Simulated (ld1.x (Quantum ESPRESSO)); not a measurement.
# A PAW potential for Tm, from input to tests

Do these settings give a usable potential? It is generated, then checked for transferability, scattering, ghosts and hardness.

Program: ld1.x (Quantum ESPRESSO) 7.5. Reference atom: PBEsol, scalar-relativistic, spherical and spin-unpolarised. All values are calculated.

### 1 The design

Typed settings, in words:

| Quantity | Value |
| --- | --- |
| element | thulium (Tm, Z = 69) |
| type | PAW |
| frozen core | [Kr] 4d10 |
| valence charge | 23 |
| reference configuration | 4f13 5s2 5p6 5d0 6s2 6p0 |
| partial waves | 5s (bound): rcut 1.85, rcutus 2.10 bohr; 6s (bound): rcut 1.85, rcutus 2.10 bohr; 5p (bound): rcut 2.35, rcutus 2.65 bohr; 6p (bound, empty): rcut 2.35, rcutus 2.65 bohr; 5d (bound, empty): rcut 2.80, rcutus 3.40 bohr; 5d channel at 0.5 Ry: rcut 2.80, rcutus 3.40 bohr; 4f (bound): rcut 1.15, rcutus 1.30 bohr; 4f channel at 0.95 Ry: rcut 1.15, rcutus 1.30 bohr |
| local potential | all-electron potential smoothed inside 1.45 bohr (lloc = -1) |
| core correction | Bessel-smoothed model core inside 1.15 bohr |
| augmentation charge | BESSEL, radius 1.10 bohr |

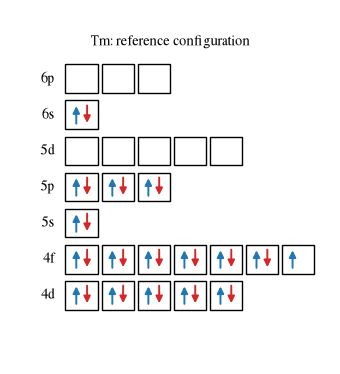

The outer shells as boxes. The arrows follow Hund's rule for the drawing; the calculation itself is spin-unpolarised.

The nodes and maxima of the atom's own shells, from an earlier all-electron run, set the scale for the radii.

All-electron outer shells of the reference configuration (PBEsol, scalar-relativistic, ld1.x):

```csv
shell,level (eV),outermost node (bohr),outermost maximum (bohr)
4p,-325.97,0.26,0.49
4d,-171.48,0.24,0.50
5s,-53.42,0.59,1.10
5p,-26.94,0.64,1.26
6s,-3.89,1.49,3.33
4f,-3.14,–,0.50
6p,-1.10,1.84,4.67
5d,-0.80,0.72,2.10
```

### 2 Generating the potential

File Tm.in:

```
 &input
   title='Tm', zed=69., rel=1, dft='PBESOL', iswitch=3,
   config='[Xe] 4f13 5d0 6s2 6p0',
   nld=4, rlderiv=3.70, eminld=-6.0, emaxld=5.0, deld=0.02
 /
 &inputp
   pseudotype=3, lpaw=.true., tm=.true., lloc=-1, rcloc=1.45,
   nlcc=.true., new_core_ps=.true., rcore=1.15,
   which_augfun='BESSEL', rmatch_augfun=1.10,
   file_pseudopw='Tm.UPF', file_wfcaegen='ae.wfc', file_wfcncgen='nc.wfc', file_beta='beta', file_chi='chi', file_wfcusgen='us.wfc'
 /
8
5S  1  0   2.00   0.00  1.85  2.10  0.0
6S  2  0   2.00   0.00  1.85  2.10  0.0
5P  2  1   6.00   0.00  2.35  2.65  0.0
6P  3  1   0.00   0.00  2.35  2.65  0.0
5D  3  2   0.00   0.00  2.80  3.40  0.0
5D  3  2   0.00   0.50  2.80  3.40  0.0
4F  4  3  13.00   0.00  1.15  1.30  0.0
4F  4  3   0.00   0.95  1.15  1.30  0.0
 &test
   configts(1)='4f13 5s2 5p6 5d0 6s2 6p0'
 /
```

The run is started by

```
$ ld1.x < Tm.in > Tm.out
```

The output, Tm.out (without the banner and most projector matrices):

```text
     Program LD1 v.7.5
     --------------------------- All-electron run ----------------------------

     Tm
     scalar relativistic calculation

     atomic number is 69.00
     dft =PBESOL   lsd =0 sic =0 latt =0  beta=0.20 tr2=1.0E-14
     Exchange-correlation= PBESOL
                           (   1   4  10   8   0   0   0)
     mesh =1269 r(mesh) = 101.07810 a.u. xmin = -7.00 dx = 0.01250
     1 Ry =  13.60569312 eV, c = 137.03599908

     n l     nl                  e(Ry)          e(Ha)          e(eV)
     1 0     1S 1( 2.00)     -4356.1639     -2178.0819    -59268.6290
     2 0     2S 1( 2.00)      -734.9716      -367.4858     -9999.7985
     2 1     2P 1( 6.00)      -648.9680      -324.4840     -8829.6601
     3 0     3S 1( 2.00)      -165.1639       -82.5819     -2247.1691
     3 1     3P 1( 6.00)      -139.1267       -69.5634     -1892.9157
     4 0     4S 1( 2.00)       -32.5141       -16.2571      -442.3770
     4 1     4P 1( 6.00)       -23.9586       -11.9793      -325.9733
     3 2     3D 1(10.00)      -106.9820       -53.4910     -1455.5644
     5 0     5S 1( 2.00)        -3.9264        -1.9632       -53.4213
     5 1     5P 1( 6.00)        -1.9798        -0.9899       -26.9362
     4 2     4D 1(10.00)       -12.6034        -6.3017      -171.4787
     4 3     4F 1(13.00)        -0.2306        -0.1153        -3.1375
     5 2     5D 1( 0.00)        -0.0590        -0.0295        -0.8029
     6 0     6S 1( 2.00)        -0.2860        -0.1430        -3.8919
     6 1     6P 1( 0.00)        -0.0808        -0.0404        -1.0987

     final scf error:  2.8E-15 reached in  34 iterations

     Etot =  -27126.386792 Ry,  -13563.193396 Ha, -369073.294224 eV

     Ekin =   29486.387552 Ry,   14743.193776 Ha,  401182.740335 eV
     Encl =  -66686.233853 Ry,  -33343.116926 Ha, -907312.433327 eV
     Eh   =   10635.161712 Ry,    5317.580856 Ha,  144698.746561 eV
     Exc  =    -561.702202 Ry,    -280.851101 Ha,   -7642.347793 eV

     normalization and overlap integrals

     s(1S/1S) =  1.000000  <r> =   0.0200  <r2> =    0.0005  r(max) =   0.0126
     s(2S/2S) =  1.000000  <r> =   0.0849  <r2> =    0.0085  r(max) =   0.0718
     s(2P/2P) =  1.000000  <r> =   0.0754  <r2> =    0.0069  r(max) =   0.0588
     s(3S/3S) =  1.000000  <r> =   0.2210  <r2> =    0.0558  r(max) =   0.2026
     s(3P/3P) =  1.000000  <r> =   0.2204  <r2> =    0.0563  r(max) =   0.2001
     s(4S/4S) =  1.000000  <r> =   0.4979  <r2> =    0.2800  r(max) =   0.4623
     s(4P/4P) =  1.000000  <r> =   0.5286  <r2> =    0.3180  r(max) =   0.4860
     s(3D/3D) =  1.000000  <r> =   0.1999  <r2> =    0.0469  r(max) =   0.1638
     s(5S/5S) =  1.000000  <r> =   1.2301  <r2> =    1.7066  r(max) =   1.0952
     s(5P/5P) =  1.000000  <r> =   1.4734  <r2> =    2.4817  r(max) =   1.2566
     s(4D/4D) =  1.000000  <r> =   0.5718  <r2> =    0.3798  r(max) =   0.4983
     s(4F/4F) =  1.000001  <r> =   0.8111  <r2> =    0.9287  r(max) =   0.4983
     s(5D/5D) =  1.000000  <r> =   3.7196  <r2> =   18.3534  r(max) =   2.0978
     s(6S/6S) =  1.000000  <r> =   3.9540  <r2> =   17.8552  r(max) =   3.3314
     s(6P/6P) =  1.000000  <r> =   5.8078  <r2> =   39.2421  r(max) =   4.6688

     ------------------------ End of All-electron run ------------------------

     --------------------- Generating PAW atomic setup --------------------

      Generating local potential from pseudized AE potential:
      Matching radius rcloc =   1.4500

      Local pseudo, rcloc= 1.442 Estimated cut-off energy=    12.02 Ry

      Computing core charge for nlcc:

       r > 1.15 : true rho core
      Core charge pseudized with two Bessel functions
      Integrated core pseudo-charge :   7.65
      Wfc-us  5S rcutus= 2.098  Estimated cut-off energy=    12.67 Ry
      Wfc-us  6S rcutus= 2.098  Estimated cut-off energy=    25.71 Ry
      Wfc-us  5P rcutus= 2.627  Estimated cut-off energy=    12.56 Ry
      Wfc-us  6P rcutus= 2.627  Estimated cut-off energy=    23.55 Ry
      Wfc-us  5D rcutus= 3.373  Estimated cut-off energy=     9.93 Ry
      Wfc-us  5D rcutus= 3.373  Estimated cut-off energy=    15.96 Ry
      Wfc-us  4F rcutus= 1.305  Estimated cut-off energy=    93.47 Ry
      Wfc-us  4F rcutus= 1.305  Estimated cut-off energy=   133.97 Ry

     Required augmentation: BESSEL   radius:    1.100000
     Suggested rho cutoff for augmentation: 125.72 Ry

     Estimated PAW energy = -938.094326 Ryd

     The PAW screened D coefficients
     8.92999     5.32243     0.00000     0.00000     0.00000     0.00000
     0.00000     0.00000
     5.32243     2.75421     0.00000     0.00000     0.00000     0.00000
     0.00000     0.00000
     0.00000     0.00000    -0.10035     1.11662     0.00000     0.00000
     0.00000     0.00000
     0.00000     0.00000     1.11662     0.81047     0.00000     0.00000
     0.00000     0.00000
     0.00000     0.00000     0.00000     0.00000    -0.03145     0.03776
     0.00000     0.00000
     0.00000     0.00000     0.00000     0.00000     0.03776     0.06289
     0.00000     0.00000
     0.00000     0.00000     0.00000     0.00000     0.00000     0.00000
    -2.57106    -1.38362
     0.00000     0.00000     0.00000     0.00000     0.00000     0.00000
    -1.38362    -0.86160

     The PAW descreened D coefficients (US)
     1.44183    -1.85829     0.00000     0.00000     0.00000     0.00000
     0.00000     0.00000
    -1.85829    -1.42210     0.00000     0.00000     0.00000     0.00000
     0.00000     0.00000
     0.00000     0.00000    11.85883    -3.66273     0.00000     0.00000
     0.00000     0.00000
     0.00000     0.00000    -3.66273    -4.03818     0.00000     0.00000
     0.00000     0.00000
     0.00000     0.00000     0.00000     0.00000     5.61375     4.01687
     0.00000     0.00000
     0.00000     0.00000     0.00000     0.00000     4.01687     2.72830
     0.00000     0.00000
     0.00000     0.00000     0.00000     0.00000     0.00000     0.00000
    10.01244     5.48890
     0.00000     0.00000     0.00000     0.00000     0.00000     0.00000
     5.48890     2.94456

     ------------------- End of pseudopotential generation -------------------

     [... the all-electron block is printed once more ...]


     Computing logarithmic derivative in   3.70493
     Computing logarithmic derivative in   3.70493
     Computing the partial wave expansion
     R is outside the sphere for l=    0 j= 0.00
     R is outside the sphere for l=    0 j= 0.00
     R is outside the sphere for l=    1 j= 0.00
     R is outside the sphere for l=    1 j= 0.00
     R is outside the sphere for l=    2 j= 0.00
     R is outside the sphere for l=    2 j= 0.00
     R is outside the sphere for l=    3 j= 0.00
     R is outside the sphere for l=    3 j= 0.00

     ---------------------- Testing the pseudopotential ----------------------

     Tm
     scalar relativistic calculation

     atomic number is 69.00   valence charge is 23.00
     dft = SLA  PW   PSX  PSC   lsd =0 sic =0 latt =0  beta=0.20 tr2=1.0E-14
     mesh =1269 r(mesh) = 101.07810 xmin = -7.00 dx = 0.01250

     n l     nl             e AE (Ry)        e PS (Ry)    De AE-PS (Ry)
     4 3     4F   1(13.00)       -0.23060       -0.23083        0.00023
     1 0     5S   1( 2.00)       -3.92639       -3.92659        0.00020
     2 1     5P   1( 6.00)       -1.97978       -1.97996        0.00018
     3 2     5D   1( 0.00)       -0.05901       -0.05911        0.00010
     2 0     6S   1( 2.00)       -0.28605       -0.28612        0.00008
     3 1     6P   1( 0.00)       -0.08075       -0.08081        0.00005

     eps = 5.8E-15  iter = 20

     Etot =  -27126.386792 Ry,  -13563.193396 Ha, -369073.294224 eV
     Etotps =  -938.094340 Ry,    -469.047170 Ha,  -12763.423706 eV

     Ekin =     802.176634 Ry,     401.088317 Ha,   10914.169113 eV
     Encl =   -1602.975376 Ry,    -801.487688 Ha,  -21809.591044 eV
     Ehrt =     424.406319 Ry,     212.203160 Ha,    5774.342138 eV
     Ecxc =    -561.701917 Ry,    -280.850959 Ha,   -7642.343912 eV
     (Ecc =     -16.391147 Ry,      -8.195574 Ha,    -223.012917 eV)

     ---------------------- End of pseudopotential test ----------------------
```

It took 2.4 s on 1 thread of Neoverse-V1, shared host. This counts the later configuration tests of the new file too.

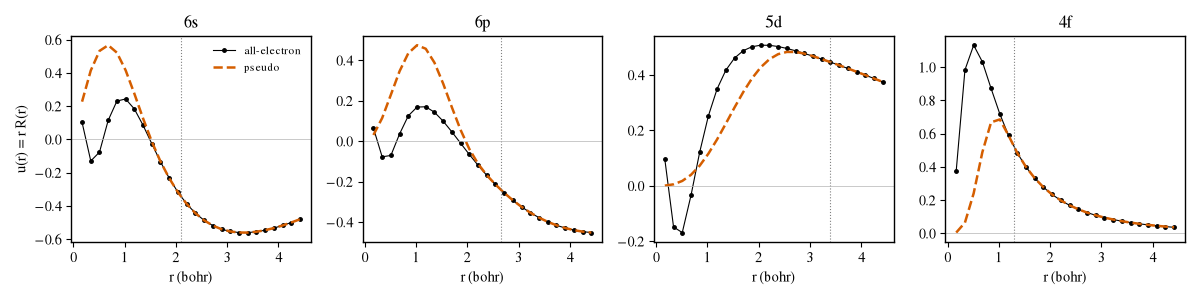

All-electron and pseudo partial waves (6s, 6p, 5d, 4f), with the matching radii dotted. The curves join 26 sampled radii, too few to resolve the innermost nodes.

### 3 Transferability test

File Tm.test.in:

```
 &input
   title='Tm', zed=69., rel=1, dft='PBESOL', iswitch=2,
   config='[Xe] 4f13 5d0 6s2 6p0'
 /
 &test
   file_pseudo='Tm.UPF', nconf=8,
   configts(1)='4f13 5s2 5p6 5d0 6s2 6p0',
   configts(2)='4f13 5s2 5p6 5d0 6s1 6p0',
   configts(3)='4f13 5s2 5p6 5d0 6s0 6p0',
   configts(4)='4f12 5s2 5p6 5d0 6s0 6p0',
   configts(5)='4f13 5s2 5p5 5d0 6s2 6p0',
   configts(6)='4f13 5s2 5p6 5d0 6s0 6p2',
   configts(7)='4f12 5s2 5p6 5d0 6s2 6p0',
   configts(8)='4f13 5s2 5p6 5d0 6s0 6p1'
 /
```

The run is started by

```
$ ld1.x < Tm.test.in > Tm.test.out
```

Tm.test.out, the pseudopotential blocks:

```text
     ---------------------- Testing the pseudopotential ----------------------

     Tm
     scalar relativistic calculation

     atomic number is 69.00   valence charge is 23.00
     dft =SLA  PW   PSX  PSC   lsd =0 sic =0 latt =0  beta=0.20 tr2=1.0E-14
     mesh =1269 r(mesh) = 101.07810 xmin = -7.00 dx = 0.01250

     n l     nl             e AE (Ry)        e PS (Ry)    De AE-PS (Ry)
     4 3     4F   1(13.00)       -0.23060       -0.23083        0.00023
     1 0     5S   1( 2.00)       -3.92639       -3.92659        0.00020
     2 1     5P   1( 6.00)       -1.97978       -1.97996        0.00018
     3 2     5D   1( 0.00)       -0.05901       -0.05911        0.00010
     2 0     6S   1( 2.00)       -0.28605       -0.28612        0.00008
     3 1     6P   1( 0.00)       -0.08075       -0.08081        0.00005

     eps = 8.5E-16  iter = 21

     Etot =  -27126.386792 Ry,  -13563.193396 Ha, -369073.294222 eV
     Etotps =  -938.094340 Ry,    -469.047170 Ha,  -12763.423715 eV

     Ekin =     802.176633 Ry,     401.088316 Ha,   10914.169098 eV
     Encl =   -1602.975375 Ry,    -801.487688 Ha,  -21809.591040 eV
     Ehrt =     424.406319 Ry,     212.203160 Ha,    5774.342139 eV
     Ecxc =    -561.701917 Ry,    -280.850959 Ha,   -7642.343912 eV
     (Ecc =     -16.391147 Ry,      -8.195574 Ha,    -223.012917 eV)

     ---------------------- End of pseudopotential test ----------------------

     ---------------------- Testing the pseudopotential ----------------------

     Tm
     [...]
     n l     nl             e AE (Ry)        e PS (Ry)    De AE-PS (Ry)
     4 3     4F   1(13.00)       -0.72063       -0.72510        0.00447
     1 0     5S   1( 2.00)       -4.42226       -4.42389        0.00163
     2 1     5P   1( 6.00)       -2.47462       -2.47659        0.00196
     3 2     5D   1( 0.00)       -0.48335       -0.48375        0.00040
     2 0     6S   1( 1.00)       -0.67266       -0.67253       -0.00013
     3 1     6P   1( 0.00)       -0.40139       -0.40120       -0.00019

     eps = 2.5E-15  iter = 20

     Etot =  -27125.911259 Ry,  -13562.955630 Ha, -369066.824272 eV
     Etotps =  -937.618694 Ry,    -468.809347 Ha,  -12756.952218 eV
     dEtot_ae =       0.475533 Ry
     dEtot_ps =       0.475646 Ry,   Delta E=      -0.000114 Ry

     [...]
     ---------------------- End of pseudopotential test ----------------------

     ---------------------- Testing the pseudopotential ----------------------

     Tm
     [...]
     n l     nl             e AE (Ry)        e PS (Ry)    De AE-PS (Ry)
     4 3     4F   1(13.00)       -1.29225       -1.29444        0.00219
     1 0     5S   1( 2.00)       -5.00173       -5.00296        0.00123
     2 1     5P   1( 6.00)       -3.04993       -3.05133        0.00140
     3 2     5D   1( 0.00)       -0.98175       -0.98204        0.00030
     2 0     6S   1( 0.00)       -1.09336       -1.09356        0.00020
     3 1     6P   1( 0.00)       -0.75031       -0.75405        0.00374

     eps = 2.9E-15  iter = 22

     Etot =  -27125.030639 Ry,  -13562.515320 Ha, -369054.842832 eV
     Etotps =  -936.737728 Ry,    -468.368864 Ha,  -12744.966058 eV
     dEtot_ae =       1.356152 Ry
     dEtot_ps =       1.356613 Ry,   Delta E=      -0.000461 Ry

     [...]
     ---------------------- End of pseudopotential test ----------------------
```

5 tests gave no usable energy difference (4f12 5s2 5p6 5d0 6s0 6p0; 4f13 5s2 5p5 5d0 6s2 6p0; 4f13 5s2 5p6 5d0 6s0 6p2; 4f12 5s2 5p6 5d0 6s2 6p0; others); the test run stopped with "negative rho".

Excitation and ionisation energies from 4f13 5s2 5p6 5d0 6s2 6p0, with the error of the potential.

| valence configuration | charge | ΔE all-electron (eV) | error AE − PS (meV) |
| --- | --- | --- | --- |
| 4f13 5s2 5p6 5d0 6s1 6p0 | +1 | 6.470 | -1.6 |
| 4f13 5s2 5p6 5d0 6s0 6p0 | +2 | 18.451 | -6.3 |

### 4 Does it scatter like the atom?

Taken from the files of the generation run. The phase is arctan(r·u′/u) with u = r·R, unwrapped, with energies in Ry. A pole is an energy at which the radial function vanishes at the test radius. The pseudo phase is shifted by a multiple of π to meet the all-electron one at the reference energy. Levels narrower than the energy grid can be missing from the poles. Left out: p, where the overlap operator is not positive , so their phases aren't trusted. The last column is the largest difference on the grid between −1 and +1 Ry.

| channel | radius (bohr) | reference (Ry) | poles AE | poles PS | window around the reference with phases within 0.05 rad (Ry) | largest difference near zero (rad) |
| --- | --- | --- | --- | --- | --- | --- |
| s | 3.71 | -0.29 | -3.93, 0.66 | -3.93, 0.66, 4.36 | below 2.2 | 0.001 |
| d | 3.71 | -0.06 | 0.29, 3.22 | -0.37, 0.29, 3.82 | -0.3 to 1.2 | 3.137 |
| f | 3.71 | -0.23 | -0.23, 2.27 | -0.23, 2.27 | the whole range | 0.000 |

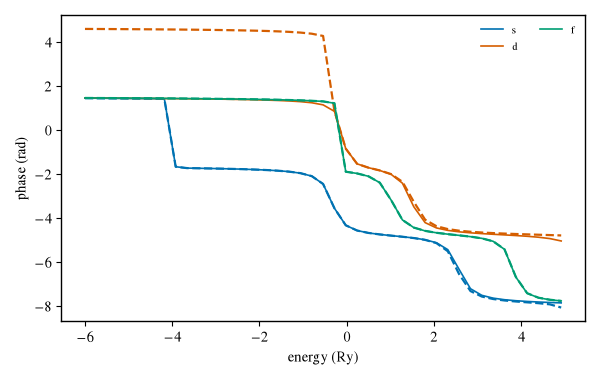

Phases by channel: all-electron solid, pseudo dashed.

### 5 Cutoff and ghost test in a Bessel basis

This step uses the generator's waves and projectors in a separate script. Basis: spherical Bessel functions vanishing at 20 bohr, q² up to the cutoff; potential fixed at the reference.

No cutoffs are read. The overlap operator is not positive in p (lowest eigenvalue -0.538), so the test is not defined there. Ghost test: ghost state, bound below the all-electron valence or empty levels of the same l: d at -5.2 eV (p not tested).

### 6 Outcome

| quantity | value |
| --- | --- |
| cutoffs | not determined |
| bound ghosts | d at -5.17 eV |
| largest test error (AE − PS) | -6.3 meV, for 4f13 5s2 5p6 5d0 6s0 6p0 (5 tests unsolved) |
| largest phase difference near zero energy, channels read | 3.137 rad |
| lowest eigenvalue of the overlap (Bessel basis) | -0.538 (p) |

In words: It has a bound ghost (d), a state that the atom doesn't have, and that rules the file out. The overlap operator is not positive definite in p, so a plane-wave run would break down once the basis is large enough. The worst unpolarised test, 4f13 5s2 5p6 5d0 6s0 6p0, is off by 6.3 meV on 18.5 eV; by total energies transferability rates as good where solved. Atomic tests can pass in spite of a ghost, since they solve only for the levels asked. The test run broke off, so later configurations gave nothing; the verdict rests on few tests. No cutoffs are read. Near zero energy the largest phase difference among the channels read is 3.14 rad, in the d channel. A step near π is an extra or missing state, not a misfit of shape. The pseudo curves have a pole with no partner nearby in the atom's: d at -0.37 Ry. All of this concerns the isolated atom, not yet a solid.
